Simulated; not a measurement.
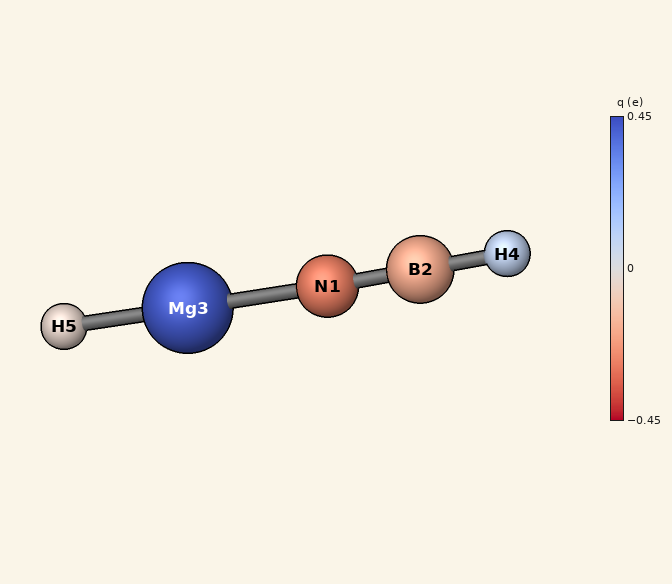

Atoms are coloured by their Mulliken charges. The computed structure is the end point of a PBE-D4/def2-SVP optimisation. No frequency run is at hand to confirm it as a minimum. Method: RKS PBE-D4/def2-SVP.

Question: Which atom carries the highest charge (most positive or least negative)?

Answer: Mg3 (0.42 e).

Question: And the lowest?

Answer: N1 (−0.27 e).

Give the Mulliken charges atom by atom.

```csv
atom,value (e)
N1,−0.27
B2,−0.18
Mg3,0.42
H4,0.08
H5,−0.04
```

Mulliken values depend strongly on the basis set and can even reverse the polarity of a bond.

The run behind this (5 atoms in its input) took 15 s of wall time on 2 threads of Arm Neoverse V2. The host was shared, and the program was a development build.
